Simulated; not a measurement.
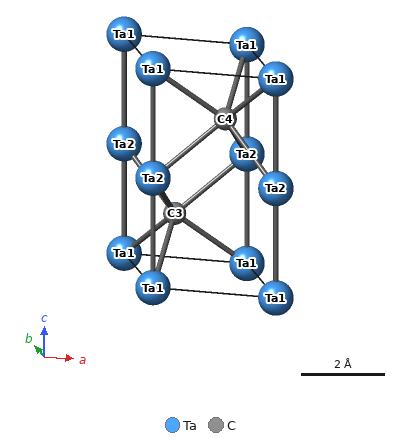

**Figure 1.** The structure (ball-and-stick view of the cell of the calculation, seen slightly off an axis; atoms are numbered from 1 in the order of the input).

Single-point calculation, with input and output: TaC

- system: TaC (P6₃/mmc, 4 atoms in the cell)
- method: DFT, PBE, all-electron LAPW, scalar-relativistic, no spin polarisation

It belongs to a series of runs on one base structure; here: NiAs relaxed under pressure, LAPW. Figures and captions count atoms from 1; the log counts them from 0 in places.

## The input
```yaml
crystal:
  lattice:
    - [3.1330767258, 0.0, 0.0]
    - [-1.5665383629, 2.7133240366, 0.0]
    - [0.0, 0.0, 5.5524890828]
  atoms:
    - { symbol: Ta, position: [0.0, 0.0, 0.0] }
    - { symbol: Ta, position: [0.0, 0.0, 0.5] }
    - { symbol: C, position: [0.3333333333, 0.6666666667, 0.25] }
    - { symbol: C, position: [0.6666666667, 0.3333333333, 0.75] }
kpoints:
  mp_grid: { grid: [10, 10, 6] }
scf:
  occupations: { method: fermi_dirac, width: 0.05 }
hamiltonian:
  xc: pbe
  pseudopotentials: { kind: all_electron, lapw: { basis_error: 0.0005 } }
output:
  forces: true
  stress: true
  eigenvalues: true
  populations: true
```

Launched with:
```bash
dft run input.yaml --threads 1 --pin off --max-ram 3584MiB --backend cpu --events-out ev --progress --plain --runs-dir out
```

## What the program printed
```
Ta: projections on atomic orbitals take those of the free atom 1s2 2s2 2p6 3s2 3p6 3d10 4s2 4p6 4d10 4f14 5s2 5p6 5d3 6s2, of charge +0.00 (hamiltonian.pseudopotentials.projection_atoms)
C: projections on atomic orbitals take those of the free atom 1s2 2s2 2p2, of charge +0.00 (hamiltonian.pseudopotentials.projection_atoms)
LAPW: plane waves up to 9.418 Å⁻¹, error target 5.0e-4 eV per atom; small_component_spin mean_spin; C in spheres of 0.943 Å, 6 of its electrons in bands, Dirac shells []; Ta in spheres of 1.337 Å, 43 of its electrons in bands, Dirac shells [] (how accurate: hamiltonian.pseudopotentials.lapw.basis_error, Limitations)
Engine: dft, x86_64-unknown-linux-gnu
Pseudopotentials: kind: all_electron
Pseudopotential: Ta, LAPW, valence charge 43, lapw/all_electron/scalar/gaussian/Ta, Koelling and Harmon's equation, gaussian nucleus
Pseudopotential: C, LAPW, valence charge 6, lapw/all_electron/scalar/gaussian/C, Koelling and Harmon's equation, gaussian nucleus
Functional definition: PBE
  parameter kappa = 0.804
  parameter beta = 0.06672455060314922
  exchange = pbe_x(kappa = kappa, mu = beta*pi^2/3)
  correlation = pbe_c(beta = beta)
Crystal: 4 atoms, lattice volume = 47.202 Å³
Basis set: ecut = 337.9596513406879 eV, 677 PW (Γ), exchange–correlation at level 2
Bands: 59, of which v1, the nominal top of the filled ones, is band 49 counted from 1 (48 counted from 0)
Symmetry: 24 space group operations
Space group: P63/mmc (ITA 194), of the structure as read, at distance tolerance 3.6e-5 Å
k-points: 56 of 600
Non-local potential: Ta, projectors of the file, none
Non-local potential: C, projectors of the file, none
Initial density: superposition of atomic densities (chi_scale 0.1, normalization cell, long waves kept (reshape's long-wave potential 0.00 eV rms))
Initial wavefunctions: plane waves of lowest kinetic energy (no species holds an atomic orbital)
Functional: x = pbe(κ = 0.804, μ = 0.2195149727645171), c = pbe(β = 0.06672455060314922)
iter 1 solved again at ethr=1.10e-2 eV; its pass at ethr=1.00e-1 eV (dr2=1.08e1 eV) is discarded
SCF iter   1: F=—  HF=-851216.801624 eV  |F-HF|=—  |Δ(HF+E_count)|=         —  Δρ=1.30e-1  dr2=1.08e1  ethr=1.10e-2  ⟨swp⟩=2.0  Hψ=19641  notcnv=0
preconditioner: auto → Kerker (q_TF=auto, 3.082 Å⁻¹)  [metal: Δε(μ)=0.036 eV  Ē_g=22.573 eV  σ=0.050 eV  W_gap=0.18  n_scr=22 (ndim 8)  ℏωp=41.2 eV  f_vac=0.000  D(μ)=1.22/eV (n_scr^D=2)]
iter 2 solved again at ethr=5.67e-4 eV; its pass at ethr=1.10e-2 eV (dr2=5.56e-1 eV) is discarded
SCF iter   2: F=—  HF=-851213.025587 eV  |F-HF|=—  |Δ(HF+E_count)|=    3.78e0  Δρ=3.18e-2  dr2=5.55e-1  ethr=5.67e-4  ⟨swp⟩=2.0  Hψ=16822  notcnv=0
SCF iter   3: F=—  HF=-851212.987123 eV  |F-HF|=—  |Δ(HF+E_count)|=         —  Δρ=2.95e-2  dr2=5.63e-1  ethr=5.67e-4  ⟨swp⟩=2.0  Hψ=10445  notcnv=0
the basis was enlarged: its passes take 1.7 MiB over the memory plan, 1 of 1 planned eigensolver slots
SCF iter   4: F=—  HF=-851213.034533 eV  |F-HF|=—  |Δ(HF+E_count)|=   4.74e-2  Δρ=1.53e-2  dr2=1.54e-1  ethr=5.67e-4  ⟨swp⟩=2.0  Hψ=9365  notcnv=0
SCF iter   5: F=—  HF=-851212.921763 eV  |F-HF|=—  |Δ(HF+E_count)|=   1.13e-1  Δρ=4.06e-3  dr2=8.74e-3  ethr=1.57e-4  ⟨swp⟩=2.3  Hψ=10308  notcnv=0
SCF iter   6: F=—  HF=-851212.918841 eV  |F-HF|=—  |Δ(HF+E_count)|=   2.92e-3  Δρ=1.17e-3  dr2=7.95e-4  ethr=8.92e-6  ⟨swp⟩=2.1  Hψ=9915  notcnv=0
SCF iter   7: F=—  HF=-851212.918805 eV  |F-HF|=—  |Δ(HF+E_count)|=   3.63e-5  Δρ=3.79e-4  dr2=6.52e-5  ethr=8.11e-7  ⟨swp⟩=2.0  Hψ=9919  notcnv=0
SCF iter   8: F=—  HF=-851212.918813 eV  |F-HF|=—  |Δ(HF+E_count)|=   8.12e-6  Δρ=1.08e-4  dr2=6.72e-6  ethr=6.66e-8  ⟨swp⟩=2.5  Hψ=9970  notcnv=0
SCF iter   9: F=—  HF=-851212.918812 eV  |F-HF|=—  |Δ(HF+E_count)|=   1.08e-6  Δρ=3.22e-5  dr2=6.31e-7  ethr=6.86e-9  ⟨swp⟩=2.4  Hψ=10015  notcnv=0
SCF iter  10: F=-851212.918812 eV  HF=-851212.918812 eV  |F-HF|=3.52e-8  |Δ(HF+E_count)|=   7.18e-8  Δρ=1.09e-5  dr2=8.20e-8  ethr=6.44e-10  ⟨swp⟩=2.4  Hψ=10008  notcnv=0
SCF 1 converged in 10 iterations: F = -851212.918812 eV  dr2 = 8.20e-8
```

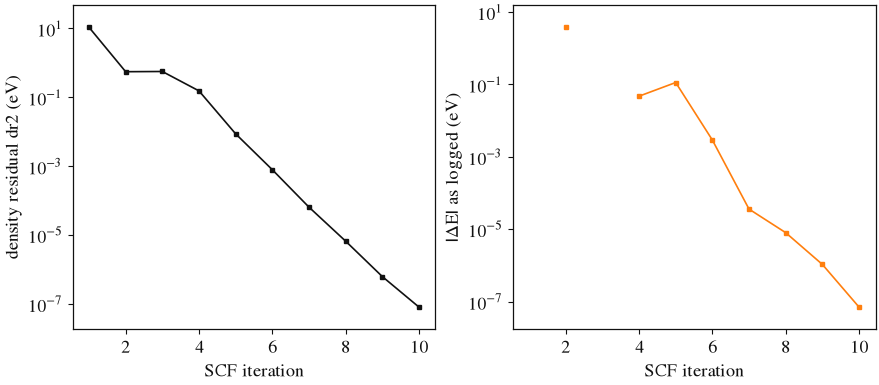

**Figure 2.** Convergence of the self-consistent field: density residual dr2 and size of the energy change against the SCF iteration. The residual falls almost steadily, with no more than small rises.

```
SCF converged after 10 iterations
Free energy (F): -851212.918812 eV
Harris-Foulkes:  -851212.918812 eV  (|F-HF|=3.52e-8)
Internal energy: -851212.903726 eV  (E = F + TS)
E sigma→0 (E₀):  -851212.911269 eV
Entropy (-TS):   -0.015086 eV (-3.772 meV/atom)
Fermi energy:    22.697622 eV
--- Per-component energies (eV) ---
  E_band       = -9263.363857
  E_kinetic    = 949937.220358
  E_xc         = -17541.188479
  E_electrostatic = -1783608.935604  (all electrons and nuclei)
  E_smearing   = -0.015086  (= −TS)
  E_closure    = 0.000000  (closes the sum)
  E_atoms      = -851174.004760  (free atoms, spherical and without spin; not in F)
  Σ components = -851212.918812   (vs F -851212.918812, Δ=0.00e0)
  Basis errors (estimates in eV, not in F): energy 1.8e-4 per atom: plane waves 1.6e-4 (9.0e-5 summed), levels above the bands 4.3e-71, relativity 1.9e-8, radial functions 2.1e-5, core shells 1.1e-7; eigenvalues (radial functions only) 1.4e-6; not estimated: angular momenta, meshes, grids; target (lapw.basis_error) 5.0e-4; muffin-tin radii C 0.943 Å, Ta 1.337 Å
--- Forces (eV/Å), atoms counted from 1 ---
  atom   1  Ta     0.00000000    -0.00000000    -0.00000000
  atom   2  Ta    -0.00000000     0.00000000     0.00000000
  atom   3  C      0.00000000    -0.00000000    -0.00000000
  atom   4  C      0.00000000     0.00000000     0.00000000
  max |Σ_I F_I| component: 3.47e-18 eV/Å
--- Stress (GPa, compression-positive) ---
        0.121861       0.000000      -0.000000
        0.000000       0.121861       0.000000
       -0.000000       0.000000       0.134696
  P = ⅓ Tr σ = 0.1261 GPa (1.261 kbar)
--- Band table (eV; the first three rows and the last of 56) ---
  k-point 0: bands = ["-372.8014", "-372.8014", "-372.8014", "-372.8014", "-372.7401", "-372.7401", "-242.6313", "-242.6313", "-194.3679", "-194.3679", "-194.3679", "-194.3679", "-194.3248", "-194.3248", "-194.3248", "-194.3248", "-194.2933", "-194.2933", "-45.4751", "-45.4007", "-12.5333", "-11.8453", "-11.8453", "-11.7294", "-11.7294", "-11.4152", "2.7041", "2.7084", "2.7529", "2.7529", "2.7549", "2.7555", "2.7723", "2.7723", "2.7741", "2.7920", "2.7920", "2.8368", "2.8368", "2.8453", "9.1073", "12.8453", "15.1014", "18.7277", "18.7277", "19.4572", "22.5198", "22.8471", "22.8471", "22.8952", "22.8952", "23.2522", "23.2522", "27.0091", "27.0091", "29.0629", "29.1958", "29.3764", "31.2332"]
  k-point 1: bands = ["-372.8014", "-372.8014", "-372.8014", "-372.8014", "-372.7401", "-372.7401", "-242.6313", "-242.6313", "-194.3679", "-194.3679", "-194.3679", "-194.3679", "-194.3248", "-194.3248", "-194.3248", "-194.3248", "-194.2933", "-194.2933", "-45.4702", "-45.4057", "-12.4635", "-11.8376", "-11.8376", "-11.7372", "-11.7372", "-11.4958", "2.7044", "2.7080", "2.7542", "2.7542", "2.7549", "2.7555", "2.7710", "2.7710", "2.7783", "2.7948", "2.7948", "2.8337", "2.8337", "2.8398", "9.2750", "12.3077", "15.7178", "18.8676", "18.8676", "19.4045", "21.8868", "21.8868", "22.5250", "22.9897", "22.9897", "24.1535", "24.1535", "26.9250", "26.9250", "27.6827", "29.7027", "29.9832", "30.8300"]
  k-point 2: bands = ["-372.8014", "-372.8014", "-372.8014", "-372.8014", "-372.7401", "-372.7401", "-242.6313", "-242.6313", "-194.3679", "-194.3679", "-194.3679", "-194.3679", "-194.3248", "-194.3248", "-194.3248", "-194.3248", "-194.2933", "-194.2933", "-45.4566", "-45.4194", "-12.2694", "-11.8166", "-11.8166", "-11.7586", "-11.7586", "-11.7114", "2.7051", "2.7072", "2.7550", "2.7554", "2.7578", "2.7578", "2.7674", "2.7674", "2.7903", "2.8027", "2.8027", "2.8252", "2.8252", "2.8256", "9.7528", "11.3716", "16.8715", "18.9873", "19.2797", "19.2797", "20.8273", "20.8273", "22.9384", "23.3974", "23.3974", "24.4699", "24.4699", "25.8345", "27.3138", "27.3138", "29.7950", "29.7950", "30.4480"]
  k-point 55: bands = ["-372.8014", "-372.8014", "-372.8014", "-372.8014", "-372.7401", "-372.7401", "-242.6313", "-242.6313", "-194.3679", "-194.3679", "-194.3679", "-194.3679", "-194.3248", "-194.3248", "-194.3248", "-194.3248", "-194.2933", "-194.2933", "-45.4021", "-45.4021", "-12.2103", "-12.2103", "-12.1075", "-12.1075", "-11.8851", "-11.8851", "2.7194", "2.7194", "2.7400", "2.7400", "2.7643", "2.7643", "2.7705", "2.7705", "2.8008", "2.8008", "2.8040", "2.8040", "2.8239", "2.8239", "12.2614", "12.2614", "17.3349", "17.3349", "18.4708", "18.4708", "19.2277", "19.2277", "22.9800", "22.9800", "25.4339", "25.4339", "27.0446", "27.0446", "28.5680", "28.5680", "32.0963", "32.0963", "33.3198"]
--- Löwdin populations: 4 sites ---
  site symbol       q [e]
     0     Ta     72.1417
     1     Ta     72.1417
     2      C      6.8029
     3      C      6.8029
  spilling = 0.000702 (of n_electrons = 158.000000)
```

## File populations.tsv
```
# site	symbol	l	j	q
# orbitals = lowdin
# n_electrons = 158.000000
# spilling = 0.000702
# projection_atom_Ta: 1s2 2s2 2p6 3s2 3p6 3d10 4s2 4p6 4d10 4f14 5s2 5p6 5d3 6s2
# projection_atom_C: 1s2 2s2 2p2
0	Ta	0_1S	-	1.999999
0	Ta	0_2S	-	1.999978
0	Ta	0_3S	-	1.999720
0	Ta	0_4S	-	1.997111
0	Ta	0_5S	-	1.951668
0	Ta	0_6S	-	0.524092
0	Ta	1_2P	-	6.000000
0	Ta	1_3P	-	5.999998
0	Ta	1_4P	-	5.999902
0	Ta	1_5P	-	5.987087
0	Ta	2_3D	-	10.000000
0	Ta	2_4D	-	9.999920
0	Ta	2_5D	-	3.684181
0	Ta	3_4F	-	13.998057
1	Ta	0_1S	-	1.999999
1	Ta	0_2S	-	1.999978
1	Ta	0_3S	-	1.999720
1	Ta	0_4S	-	1.997111
1	Ta	0_5S	-	1.951668
1	Ta	0_6S	-	0.524092
1	Ta	1_2P	-	6.000000
1	Ta	1_3P	-	5.999998
1	Ta	1_4P	-	5.999902
1	Ta	1_5P	-	5.987087
1	Ta	2_3D	-	10.000000
1	Ta	2_4D	-	9.999920
1	Ta	2_5D	-	3.684181
1	Ta	3_4F	-	13.998057
2	C	0_1S	-	1.994795
2	C	0_2S	-	1.315215
2	C	1_2P	-	3.492850
3	C	0_1S	-	1.994795
3	C	0_2S	-	1.315215
3	C	1_2P	-	3.492850
```

## Results in brief

| quantity | value |
| --- | --- |
| outcome | converged |
| space group (tolerance 0.01 Å) | P6₃/mmc (194) |
| electrons in bands (core shells apart) | 98 |
| free energy | −851212.9188 eV |
| Fermi energy | 22.698 eV |
| pressure | 0.13 GPa |
| largest force (length of the vector) | under 0.001 eV/Å |
| hardware | 1 thread of Intel Xeon (Granite Rapids), 64 GiB of memory available, shared host |
| wall time | 36 s |
| peak memory | 0.68 GiB |

## Remarks

Spin–orbit coupling is left out, which matters for Ta.
